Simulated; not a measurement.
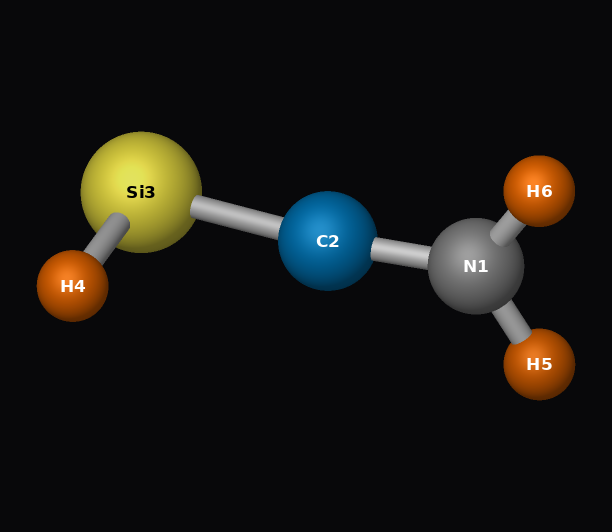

Numbered structure. The geometry was computed by an optimisation with PBE-D4/def2-SVP. No frequency run is at hand to confirm it as a minimum.

How are the neighbours of atom 1 arranged?

Answer. N1 has 3 neighbours (C2 at 1.30, H5 at 1.03, H6 at 1.03 Å); the arrangement is trigonal planar.

What is the geometry at Si3?

Answer. Si3 has 2 neighbours (C2 at 1.73, H4 at 1.54 Å); the arrangement is bent.

Run time: the run behind this (6 atoms in its input) needed 15 s of wall time on 2 threads of Intel Xeon Platinum 8259CL. The host was shared, so the time is rough. The program was a development build.
